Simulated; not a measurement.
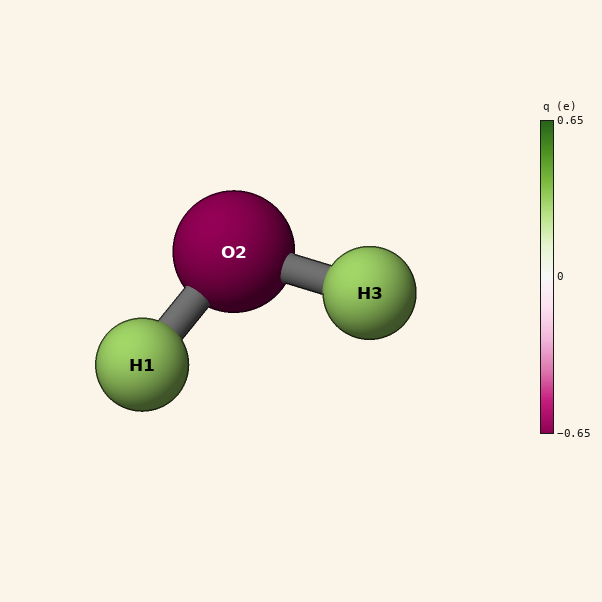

Atoms are coloured by their Mulliken charges. The computed structure is the end point of a PBE0-D4/def2-TZVP optimisation. Properties computed with RKS PBE0-D4/def2-TZVP.

List the Mulliken charges.

```
atom  value (e)
  H1       0.32
  O2      −0.65
  H3       0.32
```

Mulliken values depend strongly on the basis set and can even reverse the polarity of a bond.

Timing: the PBE0-D4/def2-TZVP relaxation behind this (3 atoms in its input) took 0.55 s (wall time) on 4 threads of Arm Neoverse V2. The host was shared, and the program was a development build.
